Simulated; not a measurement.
```xyz
7
charge -1, multiplicity 1
C    -0.9303   -0.7803   -0.6466
C    -0.1712    0.2351   -0.2372
N     1.0728    0.0531    0.4885
H    -1.7812   -0.3988   -1.2421
H    -0.3340    1.3122   -0.4307
H     1.0269    0.5260    1.3889
H     1.1170   -0.9473    0.6793
```

Describe the molecule in this file.

It has 7 atoms: 2 carbon, 4 hydrogen and 1 nitrogen (C2H4N(-)). This geometry has C1 symmetry. Coordination: 1 C bent; 1 C trigonal planar; 1 N trigonal pyramidal.

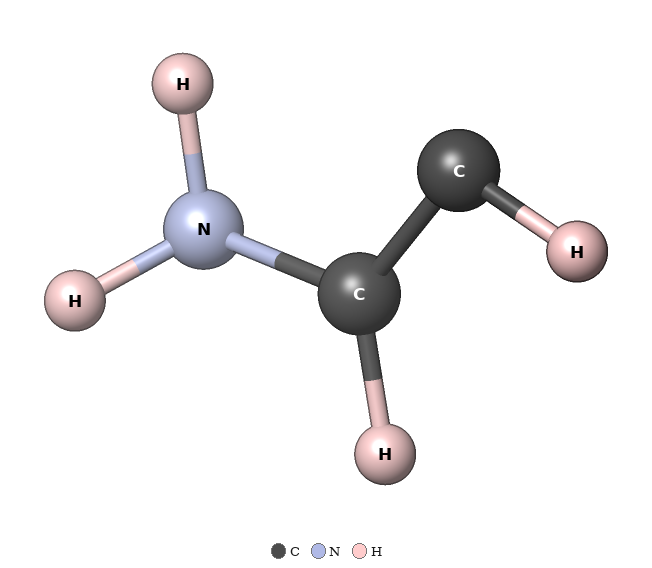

(Drawn from a calculation with the program.)

The PBE-D4/def2-TZVPPD run behind this (7 atoms in its input) took 1.5 s on 2 threads of Arm Neoverse V2. The host was shared with other jobs. The program was a development build.
